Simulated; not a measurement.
## Electronic structure of AlFH4O2Si in real space

Input file:

```
crystal:
  periodic: [false, false, false]
  atoms:
    - { symbol: Al, position_ang: [0.0, 0.0, 0.0] }
    - { symbol: F, position_ang: [0.0, 0.0, 1.69] }
    - { symbol: O, position_ang: [1.5415, 0.0, -0.89] }
    - { symbol: Si, position_ang: [2.3874, -1.376, -1.352] }
    - { symbol: H, position_ang: [1.4599, -2.3514, -1.9176] }
    - { symbol: H, position_ang: [3.3882, -1.0195, -2.3535] }
    - { symbol: H, position_ang: [3.0504, -1.9546, -0.187] }
    - { symbol: O, position_ang: [-1.5415, 0.0, -0.89] }
    - { symbol: H, position_ang: [-2.0512, -0.8467, -0.6815] }
basis:
  gaussian: { orbitals: "6-31G" }
hamiltonian:
  xc: b3lyp
  dispersion: d4
relax:
  f_tol: 0.02
  max_steps: 40
output:
  orbitals: {}
```

Launched as:

```sh
dft run input.yaml --threads 1 --pin off --max-ram 2048MiB --backend cpu --events-out ev --progress --plain --runs-dir out
```

The fields are those of the run's last geometry, not of the input's.

Theory: RKS B3LYP-D4/6-31G.

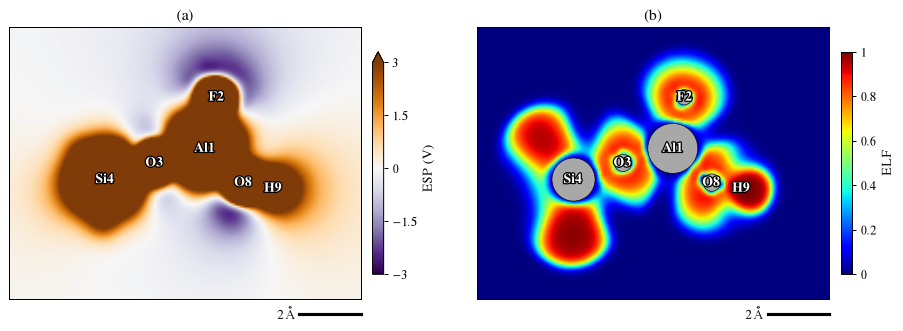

Figure 1. (a) electrostatic potential; (b) ELF on the plane of atoms O3, Al1 and O8. Grey discs cover the atomic cores in the ELF map.

### What do the fields say about this system?

Atoms in the plane: Al, F, O, Si and H. Al–O (1.68 Å): the ELF peaks at about 0.85 in the valence shell of O, 0.6 Å from its nucleus, and is about 0.30 at the midpoint. Si–O (1.69 Å): the ELF peaks at about 0.85 between the atoms, as expected for a polar covalent bond. Al–F (1.70 Å): the ELF peaks at about 0.85 in the valence shell of F, 0.6 Å from its nucleus, and is about 0.30 at the midpoint. O–H (0.95 Å): the ELF climbs to about 1 towards the hydrogen, as it does in any bond to H; a covalent bond by its length. The ELF also peaks beside O8, O3 and F2, away from the bonds: lone-pair regions. In this plane, outside the dense part of the molecule, the potential is most negative (−2.5 V) near F2.

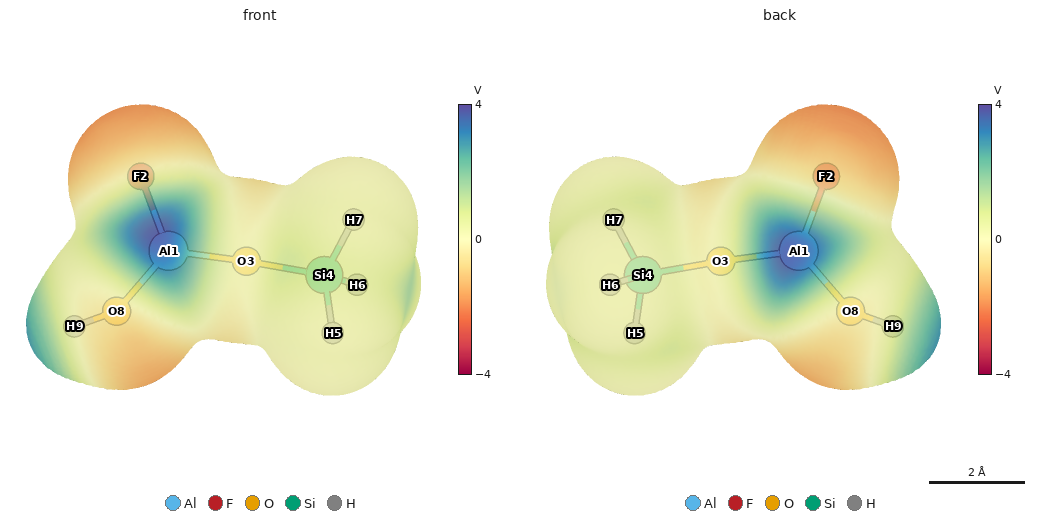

Figure 2. The electrostatic potential painted on the density surface at 0.002 e/bohr³, seen from the front and from behind; the colour scale runs from red (negative) to blue (positive).

### Where is the surface potential most negative and most positive?

The most negative region (about −1.9 V) lies over F2, the most positive (about +3.8 V) over Al1.

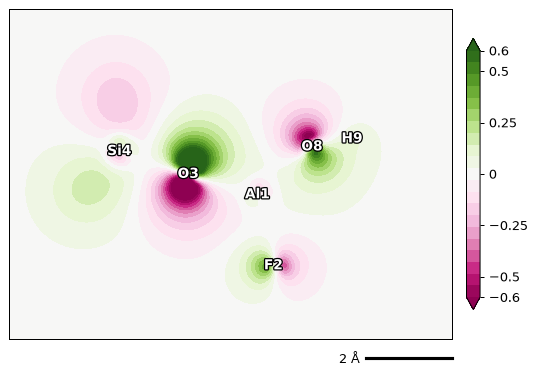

Figure 3. One frontier orbital on the plane of atoms F2, Al1 and O8 (values in Å⁻³ᐟ²; the overall sign is arbitrary).

### Which orbital is it: HOMO or LUMO?

The HOMO, at −8.31 eV. Its weight (Hirshfeld) is mainly on O3 (about 50 %), O8 (about 10 %), H5 (about 10 %) and H7 (about 10 %).

Timing: the B3LYP-D4/6-31G relaxation behind this (9 atoms in its input) took 38 s of wall time on one thread of Arm Neoverse V1, with a peak memory of 0.16 GiB. The host was shared with other jobs. The program was a development build.
